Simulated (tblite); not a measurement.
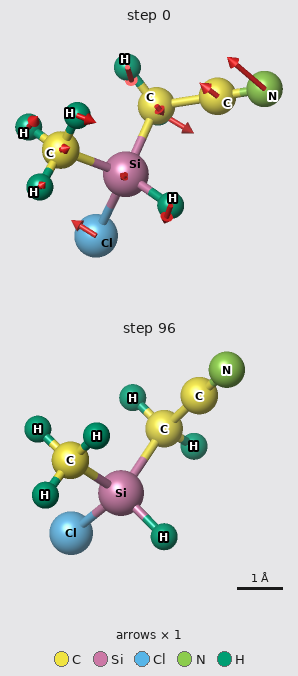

The structure of C3H6ClNSi before (top) and after (bottom) a relaxation, at one scale. The red arrows give the displacements, at their true length.

Style: ball-and-stick. Shown from a free direction.

All numbers below come from GFN2-xTB geometry optimisation, gas phase in tblite. 

What changed between the two?

Answer. After 96 geometry steps the energy has fallen by 7.50 kcal/mol. The N atom moves most after the best rigid fit: 1.23 Å. Largest moves by element: N 1.23 Å, H 0.94 Å, Cl 0.67 Å, C 0.55 Å, Si 0.22 Å. Near-neighbour distances that change, for instance: Cl–Si 2.095 → 2.027 Å, C–Si 1.863 → 1.925 Å, C–C 1.486 → 1.429 Å, C–Si 1.849 → 1.895 Å. Among the angles between lasting bonds that change: H–C–H 112.8° → 107.4°, Si–C–C 106.3° → 111.1°, C–Si–H 113.1° → 109.2°. Among other motions, groups turn about C–Si by about 55°. Cost: 0.61 s on 1 thread of Arm Neoverse V1, on a shared host.
